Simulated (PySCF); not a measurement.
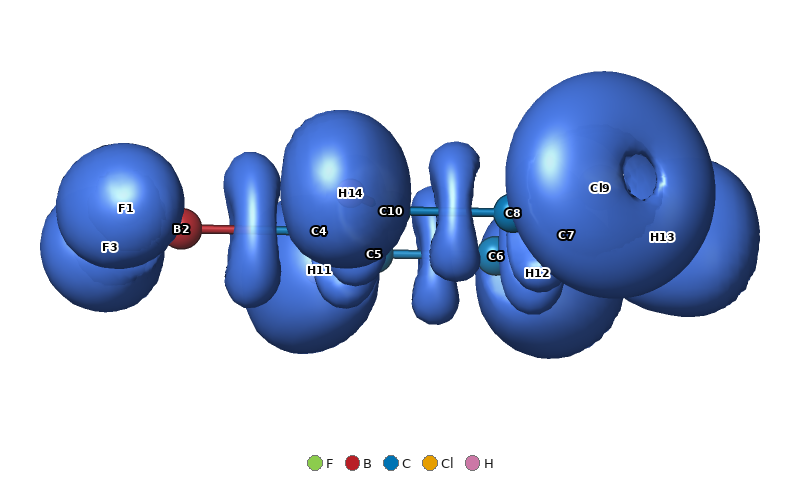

The picture shows: C6H4BClF2. Isosurface of the electron localisation function at 0.8 (blue), seen from one side. Core shells and regions of very low density are left out.

Geometry: GFN2-xTB.

Method: PBE0/def2-SVPD, SCF density, gas phase (PySCF).

| atom | x (Å) | y (Å) | z (Å) |
| --- | --- | --- | --- |
| F | 3.1297 | 1.1020 | -0.1065 |
| B | 2.4181 | 0.0292 | 0.1788 |
| F | 3.1374 | -1.0070 | 0.5656 |
| C | 0.8663 | -0.0149 | 0.0706 |
| C | 0.1557 | -1.1787 | 0.3835 |
| C | -1.2229 | -1.2148 | 0.2875 |
| C | -1.9257 | -0.0940 | -0.1217 |
| C | -1.2294 | 1.0645 | -0.4351 |
| Cl | -2.0986 | 2.4666 | -0.9480 |
| C | 0.1497 | 1.1126 | -0.3432 |
| H | 0.7010 | -2.0533 | 0.7029 |
| H | -1.7589 | -2.1193 | 0.5315 |
| H | -3.0018 | -0.1134 | -0.1982 |
| H | 0.6786 | 2.0200 | -0.5898 |

> Identify the bonds, lone pairs and shells in this picture.

At this value the surface marks out one region between bonded B–C atoms (shared pairs), six regions between bonded C–C atoms (shared pairs), one region between bonded C–Cl atoms (shared pairs), four regions around hydrogen nuclei, two regions on F in which the atom's valence shell and bonds are merged and one ring or bowl of non-bonding electrons around Cl.

Values along some short contacts:
B–F (1.32 Å): the ELF peaks at about 0.85 between the atoms (a shared but strongly polarised pair). C–C (1.38 Å): the ELF peaks at about 0.95 between the atoms (localised, covalent bonding).

A run of the TDDFT PBE0/def2-SVPD calculation behind this (14 atoms in its input) took 44 s of wall time on one thread of AMD EPYC 7B13, with a peak memory of 0.96 GiB. The host was shared, so the time is rough.
